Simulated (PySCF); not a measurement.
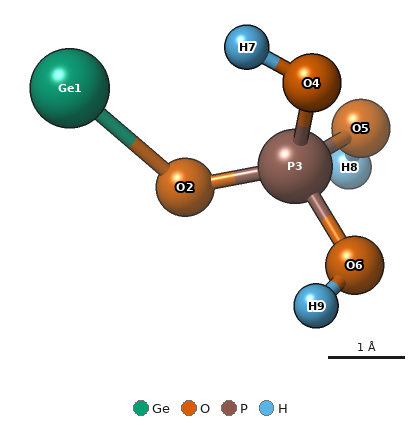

Figure 1. The input geometry (ball-and-stick view, seen at a tilt; atoms are numbered from 1 in the order of the input). Sticks mark near contacts.

**EPR calculation, with input and output: GePH₃O₄**

- system: GePH₃O₄, multiplicity 3
- method: UKS BHandHLYP, IGLO-III on O P, def2-TZVP-core on Ge, pcH-1 on H, non-relativistic, mean-field spin-orbit, GIAO (PySCF 2.14.0)

### Input file
```
{"job": {"kind": "epr", "xc": "BHandHLYP"}, "charge": 0, "multiplicity": 3}
Ge    -1.313564    -2.444353    -0.888156
O     -1.182119    -0.562343     0.145826
P      0.112335     0.211170     0.135255
O      1.177820    -0.342882    -0.885426
O      0.886859     0.257165     1.518955
O     -0.100421     1.755621    -0.192228
H      0.883544    -1.238346    -1.201383
H      0.309024     0.443739     2.271133
H     -0.729817     1.897006    -0.912913
```

The first line tells a small driver script what to run in PySCF; the rest is the geometry in Å.

Machine: 1 CPU thread, shared host.

Run as:
```bash
OMP_NUM_THREADS=1 python <driver script> task.json out
```

### Log
```
UKS, coarse grid
  cycle   1  E = -2720.88128421  |g| = 1.30e+00
  cycle   2  E = -2720.82426345  |g| = 1.04e+00
  cycle   3  E = -2721.10606030  |g| = 2.57e-01
  cycle   4  E = -2721.12430757  |g| = 8.36e-02
  cycle   5  E = -2721.12642599  |g| = 1.33e-02
  cycle   6  E = -2721.12650010  |g| = 4.30e-03
  cycle   7  E = -2721.12650898  |g| = 1.38e-03
  cycle   8  E = -2721.12651175  |g| = 5.40e-04
UKS, final grid
  cycle   1  E = -2721.12651763  |g| = 4.46e-04
  cycle   2  E = -2721.12651778  |g| = 4.79e-04
  cycle   3  E = -2721.12651788  |g| = 1.12e-04
  cycle   4  E = -2721.12651793  |g| = 6.00e-05
  cycle   5  E = -2721.12651794  |g| = 2.60e-05
E = -2721.12651794 Eh   <S^2> = 2.0057 (exact 2.0000)
g shifts (ppm)      1          2          3
  rmc          -129       -129       -129
  gc             14          9         33
  oz_so      -44491     -32343       -753
  total      -44607     -32463       -849
hyperfine (MHz)  atom isotope    a_iso     a_fc   dipolar eigenvalues
    0  73Ge      24.22      16.68    -21.69    -17.01     38.70
    1   17O      -3.44      -2.88     -2.63     -0.20      2.83
    2   31P       3.67       3.82     -2.34     -1.29      3.63
    3   17O     -18.97     -18.97     -5.93      2.78      3.15
    4   17O      -0.70      -0.70     -0.21      0.06      0.15
    5   17O      -0.46      -0.44     -0.18      0.04      0.15
    6    1H      -4.66      -4.64     -7.44     -6.34     13.78
    7    1H       0.25       0.24     -0.77     -0.72      1.49
    8    1H       0.16       0.15     -0.90     -0.79      1.69
zero-field splitting (cm-1)  D = 84.1211  E = 2.1460  (spin-spin 0.1639, spin-orbit 83.9572)
```

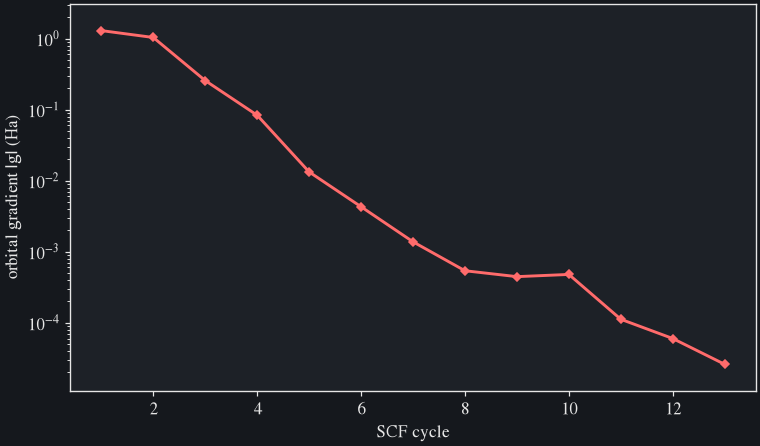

Figure 2. Convergence of the self-consistent field: orbital gradient |g| against the SCF cycle. All cycles printed in the log are drawn one after another.

### Summary

```json
{"quantity": "outcome", "value": "converged"}
{"quantity": "total energy", "value": "−2721.126518 hartree"}
{"quantity": "⟨S²⟩", "value": "2.006"}
{"quantity": "isotropic g", "value": "1.9763"}
{"quantity": "wall time", "value": "2.2 min"}
{"quantity": "peak memory", "value": "0.95 GiB"}
```

Hardware: one thread of Intel Xeon 6975P-C. The machine was shared with other jobs.
